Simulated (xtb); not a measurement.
**C2H8AlBN2 (SMILES [BH2][Al]1[NH]C[N]1C) at GFN0-xTB**

What is the vertical singlet–triplet gap of C2H8AlBN2 at GFN0-xTB? 

Program for the calculation: xtb 6.7.1.

17 further runs of the same task are left out: 17 set aside as unsound or not needed.

## (1) The structure to begin with

C2H8AlBN2 has 14 atoms, charge 0, and is taken as a singlet. As SMILES, `[BH2][Al]1[NH]C[N]1C`. The coordinates come from a PBE0-D4/def2-TZVP relaxation.

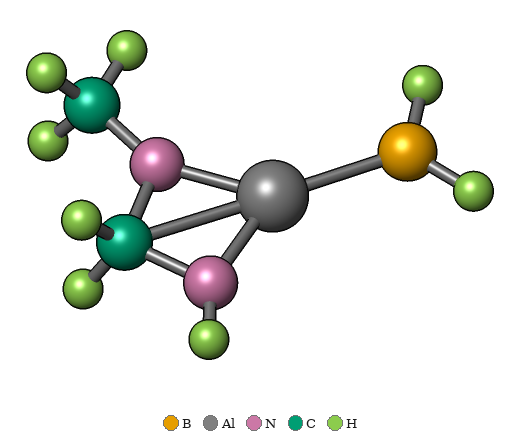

Viewed from a chosen angle; boron amber, aluminium grey, nitrogen pink, carbon teal, hydrogen green.

## (2) Energy and forces at GFN0-xTB

xtb.inp

```
$chrg 0
$spin 0
$end
```

input.xyz

```xyz
14
C2H8AlBN2
B     -0.56170000     0.32530000    -3.05190000
Al    -0.17910000    -0.33880000    -1.07670000
N      0.05870000    -1.81900000    -0.11720000
C      0.23870000    -1.02360000     1.09100000
N      0.08400000     0.32310000     0.56030000
C      0.19550000     1.42850000     1.45090000
H     -0.66260000     1.48840000    -3.32050000
H     -0.69040000    -0.43260000    -3.97040000
H      0.11210000    -2.81610000    -0.04770000
H      1.23320000    -1.16470000     1.55050000
H     -0.51980000    -1.24290000     1.86330000
H      0.05780000     2.36490000     0.90610000
H      1.18040000     1.47680000     1.94000000
H     -0.55970000     1.40180000     2.25110000
```

Started as:

```bash
$ xtb input.xyz --grad -I xtb.inp --gfn 0 -P 1 | tee out.txt
```

Log:

```text
* xtb version 6.7.1
[...]
          :  # basis functions                  46          :
[...]
          :  # electrons                        32          :
[...]
 Zeroth order Hamiltonian       ...        0 min,  0.000 sec ( 11.215%)
[...]
         ::                     SUMMARY                     ::
         :::::::::::::::::::::::::::::::::::::::::::::::::::::
         :: total energy             -17.148417701521 Eh    ::
         :: gradient norm              0.066621960214 Eh/a0 ::
         :: HOMO-LUMO gap              2.659200000882 eV    ::
         ::.................................................::
         :: H0 energy                -17.171356679131 Eh    ::
         :: repulsion energy           0.197327202382 Eh    ::
         :: electrostat energy        -0.133985937555 Eh    ::
         :: -> Gsolv                   0.000000000000 Eh    ::
         ::    -> Gsasa                0.000000000000 Eh    ::
         ::    -> Gshift               0.000000000000 Eh    ::
         :: dispersion energy         -0.003720813970 Eh    ::
         :: short-range corr.         -0.036681473247 Eh    ::
         :: add. restraining           0.000000000000 Eh    ::
         :: total charge              -0.000000000000 e     ::
         :::::::::::::::::::::::::::::::::::::::::::::::::::::
[...]
        16        2.0000           -0.3919622             -10.6658 (HOMO)
        17                         -0.2942384              -8.0066 (LUMO)
[...]
     #   Z          covCN         q      C6AA      α(0)
     1   5 B        2.736    -0.168    42.043    10.583
     2  13 Al       3.129     0.432   135.370    22.657
     3   7 N        2.575    -0.940    47.724    10.342
     4   6 C        4.340     0.649    13.789     5.340
     5   7 N        2.623    -0.673    36.716     9.072
     6   6 C        3.689     0.028    22.671     6.893
     7   1 H        0.928     0.080     1.973     2.197
     8   1 H        0.928     0.084     1.940     2.178
     9   1 H        0.861     0.365     0.548     1.160
    10   1 H        0.923    -0.034     3.732     3.021
    11   1 H        0.923    -0.035     3.735     3.022
    12   1 H        0.924     0.085     1.933     2.174
    13   1 H        0.923     0.064     2.156     2.296
    14   1 H        0.923     0.064     2.156     2.296
[...]
     #   Z sym  total        # sym  WBO       # sym  WBO       # sym  WBO
 ---------------------------------------------------------------------------
     1   5 B    2.656 --     2 Al   0.909     8 H    0.822     7 H    0.821
     2  13 Al   2.387 --     1 B    0.909     3 N    0.693     5 N    0.662
     3   7 N    2.766 --     4 C    0.993     9 H    0.971     2 Al   0.693
     4   6 C    3.927 --     3 N    0.993     5 N    0.982    11 H    0.972
                            10 H    0.972
     5   7 N    2.768 --     6 C    1.003     4 C    0.982     2 Al   0.662
     6   6 C    3.947 --     5 N    1.003    12 H    0.979    14 H    0.977
                            13 H    0.977
     7   1 H    0.895 --     1 B    0.821
     8   1 H    0.895 --     1 B    0.822
     9   1 H    0.969 --     3 N    0.971
    10   1 H    0.994 --     4 C    0.972
    11   1 H    0.994 --     4 C    0.972
[...]
          | TOTAL ENERGY              -17.148417701521 Eh   |
          | GRADIENT NORM               0.066621960214 Eh/α |
          | HOMO-LUMO GAP               2.659200000882 eV   |
           -------------------------------------------------
[...]
```

Standard error:

```text
normal termination of xtb
```

It took 0.038 s on 1 thread of Intel Xeon Platinum 8259CL at 2.50GHz (Skylake/Cascade Lake), shared host.

## (3) The triplet at the same level

start.xyz

```xyz
14

B     -0.56170000     0.32530000    -3.05190000
Al    -0.17910000    -0.33880000    -1.07670000
N      0.05870000    -1.81900000    -0.11720000
C      0.23870000    -1.02360000     1.09100000
N      0.08400000     0.32310000     0.56030000
C      0.19550000     1.42850000     1.45090000
H     -0.66260000     1.48840000    -3.32050000
H     -0.69040000    -0.43260000    -3.97040000
H      0.11210000    -2.81610000    -0.04770000
H      1.23320000    -1.16470000     1.55050000
H     -0.51980000    -1.24290000     1.86330000
H      0.05780000     2.36490000     0.90610000
H      1.18040000     1.47680000     1.94000000
H     -0.55970000     1.40180000     2.25110000
```

Started as:

```bash
$ xtb start.xyz --uhf 2 --gfn 0 --grad > out.txt 2> xtb.err
```

Log, shortened:

```text
* xtb version 6.7.1
[...]
          :  # basis functions                  46          :
[...]
          :  # electrons                        32          :
[...]
 Zeroth order Hamiltonian       ...        0 min,  0.000 sec ( 11.128%)
[...]
         ::                     SUMMARY                     ::
         :::::::::::::::::::::::::::::::::::::::::::::::::::::
         :: total energy             -17.050693908191 Eh    ::
         :: gradient norm              0.064754579665 Eh/a0 ::
         :: HOMO-LUMO gap              1.354320658939 eV    ::
         ::.................................................::
         :: H0 energy                -17.073632885801 Eh    ::
         :: repulsion energy           0.197327202382 Eh    ::
         :: electrostat energy        -0.133985937555 Eh    ::
         :: -> Gsolv                   0.000000000000 Eh    ::
         ::    -> Gsasa                0.000000000000 Eh    ::
         ::    -> Gshift               0.000000000000 Eh    ::
         :: dispersion energy         -0.003720813970 Eh    ::
         :: short-range corr.         -0.036681473247 Eh    ::
         :: add. restraining           0.000000000000 Eh    ::
         :: total charge              -0.000000000000 e     ::
         :::::::::::::::::::::::::::::::::::::::::::::::::::::
[...]
        17        1.0000           -0.2942384              -8.0066 (HOMO)
        18                         -0.2444680              -6.6523 (LUMO)
[...]
          | TOTAL ENERGY              -17.050693908191 Eh   |
          | GRADIENT NORM               0.064754579665 Eh/α |
          | HOMO-LUMO GAP               1.354320658939 eV   |
           -------------------------------------------------
[...]
```

Standard error:

```text
normal termination of xtb
```

It took 0.038 s on 1 thread of Intel Xeon Platinum 8259CL at 2.50GHz (Skylake/Cascade Lake), shared host.

## (4) Results

Level: GFN0-xTB.

| quantity | value |
| --- | --- |
| singlet: total energy | -17.14842 Eh |
| singlet: dipole moment | 4.87 D |
| singlet: HOMO energy | -10.67 eV |
| singlet: LUMO energy | -8.01 eV |
| singlet: HOMO–LUMO gap | 2.66 eV |
| singlet: dispersion energy | -9.77 kJ/mol |
| singlet: largest force on an atom | 2.691 eV/Å |
| singlet: mean polarisability (D4 model) | 83.2 bohr³ |
| triplet: total energy | -17.05069 Eh |
| triplet: dipole moment | 0.41 D |
| triplet: HOMO energy (partly filled) | -8.01 eV |
| triplet: LUMO energy | -6.65 eV |
| triplet: dispersion energy | -9.77 kJ/mol |
| triplet: largest force on an atom | 2.460 eV/Å |
| triplet: mean polarisability (D4 model) | 83.2 bohr³ |
| vertical energy of the triplet above the singlet | 2.659 eV |

**Reading.** The method runs without spin polarisation, so open shells lack the exchange term that lowers high spin: such gaps come out too high and can have the wrong sign. The largest force (singlet) is 2.69 eV/Å: the shape isn't a stationary point for this species at this level. At this shape the triplet lies 2.66 eV (257 kJ/mol) above the singlet.
